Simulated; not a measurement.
**SrZn2SnSb2: a short molecular-dynamics run**

What does SrZn2SnSb2 do over 60 steps of 1 fs under a Langevin thermostat at 600 K? The cell is a defect cell of 6 atoms, taken as it stands, without a relaxation.

Program: an electronic-structure code. Level of theory: DFT PBE, plane waves, PAW, scalar-relativistic, no spin polarisation. These are calculated values, not measurements.

### Step 1. The structure to begin with

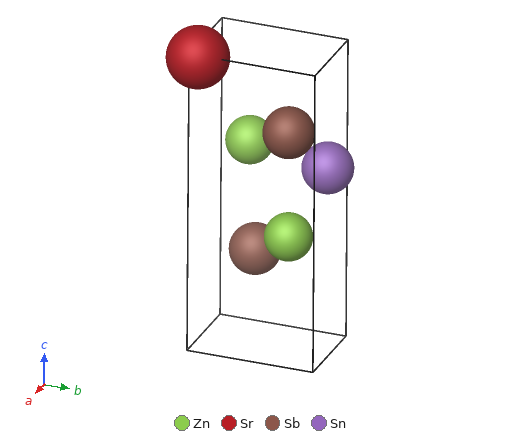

Start, viewed slightly off an axis; zinc green, strontium red, antimony brown, tin purple. Each atom of the cell is drawn once.

Structure file:

```
CELL_PARAMETERS angstrom
2.54872 4.11836 -0.08755
-2.39609 4.03023 -0.03293
-0.09366 -0.11927 8.74034
ATOMIC_POSITIONS crystal
Zn 0.31062 0.29368 0.63221
Zn 0.65122 0.69354 0.37576
Sr 0.96865 0.04809 0.97278
Sb 0.32518 0.34524 0.27071
Sb 0.66605 0.69429 0.72888
Sn 0.12016 0.86320 0.55598
```

### Step 2. The run

Contents of input.yaml:

```yaml
crystal:
  lattice:
    - [2.548723, 4.118355, -0.087551]
    - [-2.396089, 4.030231, -0.032926]
    - [-0.093665, -0.119268, 8.74034]
  atoms:
    - { symbol: Zn, position: [0.310618, 0.293682, 0.632206] }
    - { symbol: Zn, position: [0.651223, 0.693542, 0.375758] }
    - { symbol: Sr, position: [0.968649, 0.048088, 0.972779] }
    - { symbol: Sb, position: [0.325181, 0.34524, 0.270708] }
    - { symbol: Sb, position: [0.666048, 0.69429, 0.728881] }
    - { symbol: Sn, position: [0.120156, 0.863201, 0.555981] }
kpoints:
  mp_grid: { grid: [4, 4, 2] }
magnetization:
  spin_polarized: false
scf:
  occupations: { method: gaussian, width: 0.1 }
hamiltonian:
  pseudopotentials: { kind: paw }
  xc: pbe
basis:
  ecutwfc: 420
md:
  timestep: 1.0
  n_steps: 60
  ensemble: nvt_langevin
  temperature: 600.0
  initial_velocities: maxwell_boltzmann
  seed: 573028
```

Started as:

```
$ dft run input.yaml --threads 2 --pin off --max-ram 2560MiB --backend cpu --events-out ev --progress --plain --runs-dir out
```

What it wrote, cut to the lines that bear on the results:

```text
Warning: md: disabling space-group detection — thermal motion breaks the input geometry's symmetry, so no spatial operation reduces the k-mesh or symmetrises the density; time reversal is kept, so that k and −k are solved as one point where they differ and the mesh holds both, and exact [...]
Warning: RAYON_NUM_THREADS=2 ignored (pool sized by the plan → 2); use --threads N
[...]
Pseudopotentials: kind: paw
Pseudopotential: Zn, paw, valence charge 12, recommended cutoff 420 eV (normal), Zn.paw
Pseudopotential: Sr, paw, valence charge 10, recommended cutoff 420 eV (normal), Sr.paw
Pseudopotential: Sb, paw, valence charge 15, recommended cutoff 420 eV (normal), Sb.paw
Pseudopotential: Sn, paw, valence charge 14, recommended cutoff 420 eV (normal), Sn.paw
Functional definition: PBE
[...]
Crystal: 6 atoms, lattice volume = 175.974 Å³
Basis set: ecut = 420 eV, 3433 PW (Γ), exchange–correlation on 72×64×120 points (8 copies of the dense FFT grid, shifted against one another)
Bands: 47, of which v1, the nominal top of the filled ones, is band 39 counted from 1 (38 counted from 0)
Symmetry: 1 space group operations
k-points: 20 of 32 (time reversal used)
[...]
SCF iter   1: F=—  HF=-29175.400002 eV  |F-HF|=—  |Δ(HF+E_count)|=         —  Δρ=3.96e-3  dr2=7.97e-2  ethr=1.77e-3  ⟨swp⟩=9.3  Hψ=4581  notcnv=0
[...]
md step     0: t =     0.00 fs  T =   500.0 K  F+E_penalty+E_count = -29175.38317934 eV  E_kin = 0.387780 eV  (9 SCF iters)
[...]
md step     1: t =     1.00 fs  T =   570.4 K  F+E_penalty+E_count = -29175.39090344 eV  E_kin = 0.442351 eV  (6 SCF iters)
[...]
SCF iter   5: F=—  HF=-29175.399463 eV  |F-HF|=—  |Δ(HF+E_count)|=   1.24e-7  Δρ=3.09e-6  dr2=2.52e-8  ethr=4.39e-10  ⟨swp⟩=2.0  Hψ=1308  notcnv=0
```

### Step 3. More of the same log

Output, continued, cut to the lines that bear on the results:

```text
SCF iter   6: F=-29175.399463 eV  HF=-29175.399463 eV  |F-HF|=9.02e-10  |Δ(HF+E_count)|=   3.82e-9  Δρ=1.27e-6  dr2=4.78e-9  ethr=7.69e-12  ⟨swp⟩=5.0  Hψ=3811  notcnv=0
[...]
md step     2: t =     2.00 fs  T =   523.7 K  F+E_penalty+E_count = -29175.39946255 eV  E_kin = 0.406133 eV  (6 SCF iters)
[...]
md step    16: t =    16.00 fs  T =   452.6 K  F+E_penalty+E_count = -29175.55045474 eV  E_kin = 0.350985 eV  (3 SCF iters)
[...]
md step    30: t =    30.00 fs  T =   836.5 K  F+E_penalty+E_count = -29175.77218102 eV  E_kin = 0.648767 eV  (8 SCF iters)
[...]
md step    44: t =    44.00 fs  T =   943.2 K  F+E_penalty+E_count = -29175.96763938 eV  E_kin = 0.731536 eV  (5 SCF iters)
[...]
md step    58: t =    58.00 fs  T =   875.9 K  F+E_penalty+E_count = -29176.09739831 eV  E_kin = 0.679292 eV  (4 SCF iters)
md step    59: t =    59.00 fs  T =   806.8 K  F+E_penalty+E_count = -29176.10328110 eV  E_kin = 0.625760 eV  (4 SCF iters)
[...]
md step    60: t =    60.00 fs  T =   891.1 K  F+E_penalty+E_count = -29176.10873901 eV  E_kin = 0.691071 eV  (8 SCF iters)
SCF converged after 8 iterations
Free energy (F): -29176.108739 eV
[...]
E sigma→0 (E₀):  -29176.102168 eV
Entropy (-TS):   -0.013143 eV (-2.190 meV/atom)
Fermi energy:    8.306026 eV
[...]
--- Forces (eV/Å), atoms counted from 1 ---
  atom   1  Zn     0.23337869     0.18092433     0.41830667
  atom   2  Zn     0.24966044     0.09677404    -0.44812948
  atom   3  Sr     0.16627343     0.09179342     0.35129290
  atom   4  Sb    -0.23004760     0.19611806    -0.16830919
  atom   5  Sb     0.06502432     0.02880883     0.19083370
  atom   6  Sn    -0.48428821    -0.59442598    -0.34397057
[...]
--- MD trajectory: 60 steps, t = 0.0 → 60.0 fs ---
  final state: T = 891.1 K   F+E_penalty+E_count = -29176.10873901 eV   E_kin = 0.691071 eV
```

It took 4.4 min on 2 threads of Arm Neoverse V1, shared host; peak memory 0.58 GiB.

### Step 4. What the atoms did

The trajectory, every 4 steps (energies from step 0); msd is the mean square displacement from the start, the centre of mass held:

```
time (fs)  T (K)  potential energy change (meV/atom)  msd Sb (Å²)  msd Zn (Å²)  msd Sr (Å²)  msd Sn (Å²)
      0.0    500                                 0.0        0.000        0.000        0.000        0.000
      4.0    433                                -5.3        0.000        0.000        0.000        0.000
      8.0    504                               -11.5        0.001        0.001        0.000        0.001
     12.0    548                               -19.5        0.001        0.003        0.001        0.001
     16.0    453                               -27.9        0.003        0.004        0.001        0.002
     20.0    562                               -36.4        0.005        0.007        0.001        0.003
     24.0    776                               -47.3        0.007        0.009        0.002        0.005
     28.0    776                               -59.0        0.011        0.012        0.004        0.007
     32.0    794                               -70.3        0.016        0.016        0.006        0.009
     36.0    741                               -80.0        0.021        0.020        0.008        0.011
     40.0    928                               -89.0        0.027        0.023        0.012        0.012
     44.0    943                               -97.4        0.035        0.027        0.016        0.015
     48.0    827                              -104.6        0.044        0.032        0.021        0.017
     52.0    919                              -111.0        0.053        0.037        0.026        0.019
     56.0    924                              -116.8        0.063        0.043        0.032        0.021
     60.0    891                              -120.9        0.074        0.050        0.038        0.024
```

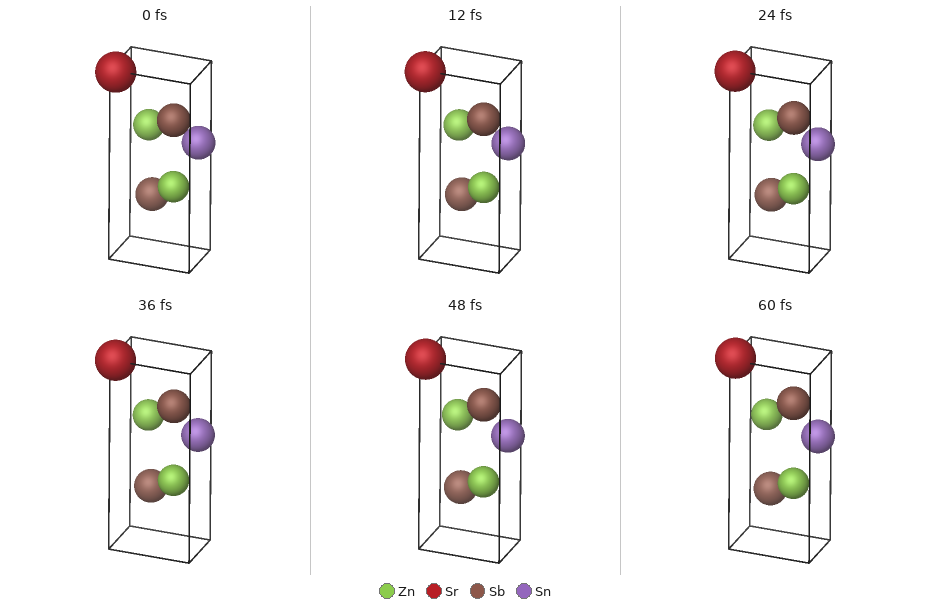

The system at six times, viewed slightly off an axis. Each atom of the cell is drawn once. Atoms are followed across the cell's faces.

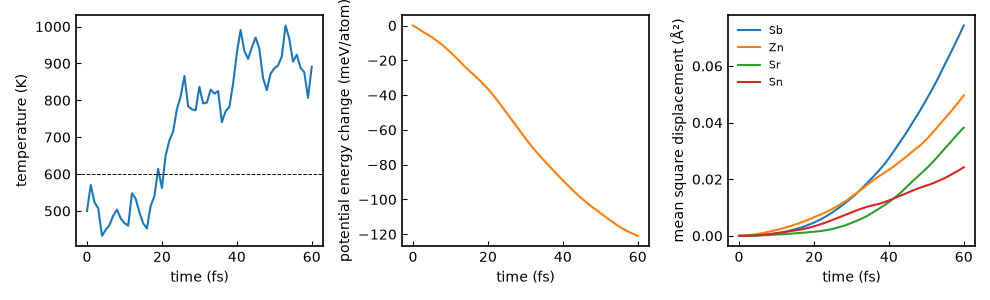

Traces against time; each panel has its own scale. The dashed line is the set temperature.

### Step 5. Frames from the trajectory

Positions (Å) and forces (eV/Å):

```xyz
6
Lattice="2.549 4.118 -0.088 -2.396 4.030 -0.033 -0.094 -0.119 8.740" Properties=species:S:1:pos:R:3:forces:R:3 pbc="T T T" time_fs=8.0 T=504 dE=-0.0690
Zn    0.028    2.429    5.489    0.850   -0.449    0.519
Zn   -0.054    5.417    3.178    0.306    0.191   -0.834
Sr    2.276    4.060    8.425    0.049    0.096    0.576
Sb   -0.012    2.697    2.322    0.065    0.156   -0.433
Sb   -0.035    5.465    6.320    0.680    0.238    1.403
Sn   -1.804    3.908    4.797   -1.951   -0.232   -1.231
6
Lattice="2.549 4.118 -0.088 -2.396 4.030 -0.033 -0.094 -0.119 8.740" Properties=species:S:1:pos:R:3:forces:R:3 pbc="T T T" time_fs=15.0 T=466 dE=-0.1558
Zn    0.045    2.459    5.488    0.938   -0.562    0.554
Zn   -0.052    5.415    3.152    0.314    0.195   -0.786
Sr    2.286    4.057    8.435    0.047    0.123    0.577
Sb    0.001    2.698    2.314    0.039    0.155   -0.461
Sb   -0.036    5.472    6.352    0.565    0.163    1.219
Sn   -1.799    3.903    4.777   -1.904   -0.074   -1.103
6
Lattice="2.549 4.118 -0.088 -2.396 4.030 -0.033 -0.094 -0.119 8.740" Properties=species:S:1:pos:R:3:forces:R:3 pbc="T T T" time_fs=22.0 T=691 dE=-0.2501
Zn    0.058    2.480    5.489    0.996   -0.612    0.585
Zn   -0.047    5.416    3.120    0.312    0.189   -0.730
Sr    2.289    4.056    8.450    0.053    0.137    0.575
Sb    0.013    2.698    2.301    0.003    0.155   -0.473
Sb   -0.038    5.472    6.390    0.440    0.126    1.023
Sn   -1.793    3.900    4.756   -1.803    0.005   -0.980
6
Lattice="2.549 4.118 -0.088 -2.396 4.030 -0.033 -0.094 -0.119 8.740" Properties=species:S:1:pos:R:3:forces:R:3 pbc="T T T" time_fs=30.0 T=837 dE=-0.3890
Zn    0.076    2.491    5.494    0.929   -0.540    0.580
Zn   -0.038    5.423    3.071    0.296    0.160   -0.653
Sr    2.276    4.053    8.476    0.073    0.138    0.551
Sb    0.028    2.701    2.279   -0.050    0.161   -0.450
Sb   -0.043    5.464    6.438    0.299    0.096    0.782
Sn   -1.792    3.897    4.729   -1.548   -0.014   -0.809
6
Lattice="2.549 4.118 -0.088 -2.396 4.030 -0.033 -0.094 -0.119 8.740" Properties=species:S:1:pos:R:3:forces:R:3 pbc="T T T" time_fs=38.0 T=782 dE=-0.5071
Zn    0.093    2.492    5.503    0.788   -0.398    0.544
Zn   -0.039    5.428    3.023    0.286    0.139   -0.592
Sr    2.263    4.043    8.504    0.097    0.140    0.525
Sb    0.042    2.707    2.246   -0.106    0.169   -0.393
Sb   -0.046    5.454    6.483    0.199    0.072    0.588
Sn   -1.791    3.903    4.710   -1.263   -0.122   -0.672
6
Lattice="2.549 4.118 -0.088 -2.396 4.030 -0.033 -0.094 -0.119 8.740" Properties=species:S:1:pos:R:3:forces:R:3 pbc="T T T" time_fs=45.0 T=970 dE=-0.5960
Zn    0.109    2.478    5.511    0.606   -0.216    0.501
Zn   -0.034    5.435    2.985    0.267    0.121   -0.547
Sr    2.256    4.034    8.531    0.117    0.137    0.486
Sb    0.052    2.716    2.211   -0.146    0.179   -0.328
Sb   -0.049    5.442    6.524    0.147    0.051    0.451
Sn   -1.783    3.913    4.691   -0.991   -0.273   -0.561
6
Lattice="2.549 4.118 -0.088 -2.396 4.030 -0.033 -0.094 -0.119 8.740" Properties=species:S:1:pos:R:3:forces:R:3 pbc="T T T" time_fs=52.0 T=919 dE=-0.6657
Zn    0.124    2.462    5.513    0.433   -0.028    0.463
Zn   -0.032    5.434    2.943    0.247    0.125   -0.500
Sr    2.258    4.028    8.558    0.135    0.126    0.429
Sb    0.060    2.727    2.175   -0.173    0.171   -0.261
Sb   -0.049    5.426    6.561    0.101    0.035    0.326
Sn   -1.779    3.927    4.675   -0.743   -0.429   -0.456
6
Lattice="2.549 4.118 -0.088 -2.396 4.030 -0.033 -0.094 -0.119 8.740" Properties=species:S:1:pos:R:3:forces:R:3 pbc="T T T" time_fs=60.0 T=891 dE=-0.7256
Zn    0.151    2.452    5.521    0.233    0.181    0.418
Zn   -0.032    5.438    2.899    0.250    0.097   -0.448
Sr    2.260    4.027    8.588    0.166    0.092    0.351
Sb    0.074    2.731    2.135   -0.230    0.196   -0.168
Sb   -0.047    5.403    6.603    0.065    0.029    0.191
Sn   -1.776    3.943    4.655   -0.484   -0.594   -0.344
```

### Step 6. Outcome

| quantity | value |
| --- | --- |
| length | 60 steps of 1 fs |
| temperature, first and last step | 500 and 891 K |
| temperature, second half | mean 876 K, from 741 to 1003 K |
| potential energy, second half | -97 meV/atom from the start |
| mean square displacement, second half | Sb 0.039, Zn 0.030, Sr 0.019, Sn 0.015 Å² |

Against a set 600 K the second half averages 876 K with a spread of 67 K (in equilibrium 6 atoms would scatter by about 200 K, over a far longer run); the potential energy of that half lies 97 meV/atom under the start, so the atoms have moved to lower-lying arrangements, and the energy set free heats the cell. No atom gets farther than 0.34 Å from its start, with the drift of the whole removed, against a typical distance of 2.8 Å between sites at the start. A run of 60 fs with 6 atoms shows the motion but fixes no equilibrium value.
